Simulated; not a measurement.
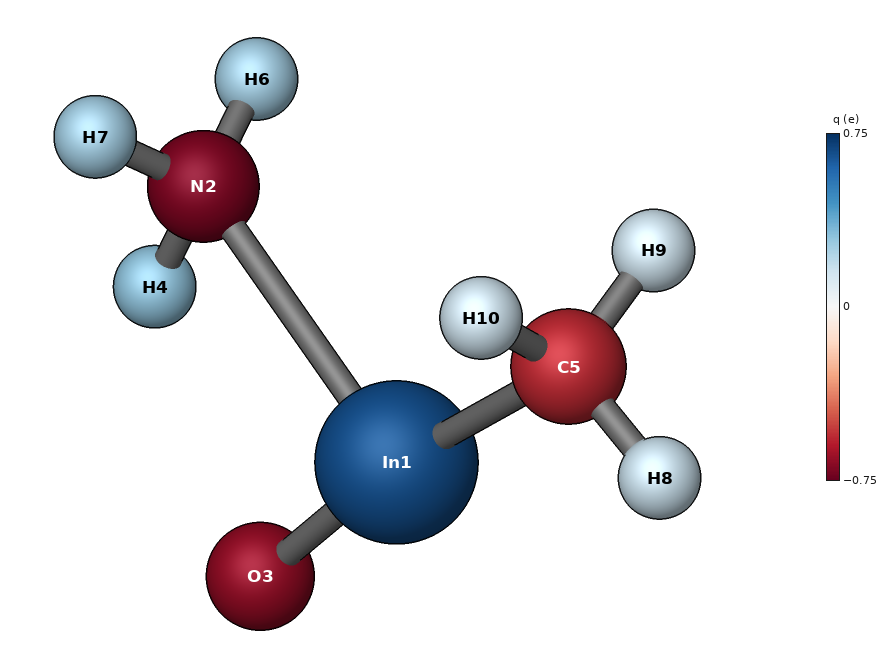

Atoms are coloured by their Mulliken charges. The geometry was computed by an optimisation with PBE0-D4/def2-TZVP. No frequency run is at hand to confirm it as a minimum. Properties computed with RKS PBE0-D4/def2-TZVP, core potentials on In.

**Which atom carries the highest charge (most positive or least negative)?**

In1 (0.66 e).

**And the lowest?**

N2 (−0.70 e).

List the Mulliken charges.

| atom | value (e) |
| --- | --- |
| In1 | 0.66 |
| N2 | −0.70 |
| O3 | −0.66 |
| H4 | 0.29 |
| C5 | −0.56 |
| H6 | 0.25 |
| H7 | 0.25 |
| H8 | 0.16 |
| H9 | 0.15 |
| H10 | 0.15 |

Mulliken values depend strongly on the basis set and can even reverse the polarity of a bond.

A run of the PBE0-D4/def2-TZVP calculation behind this (10 atoms in its input) took 49 s (wall time) on 4 threads of Arm Neoverse V1. The host was shared, and the program was a development build.
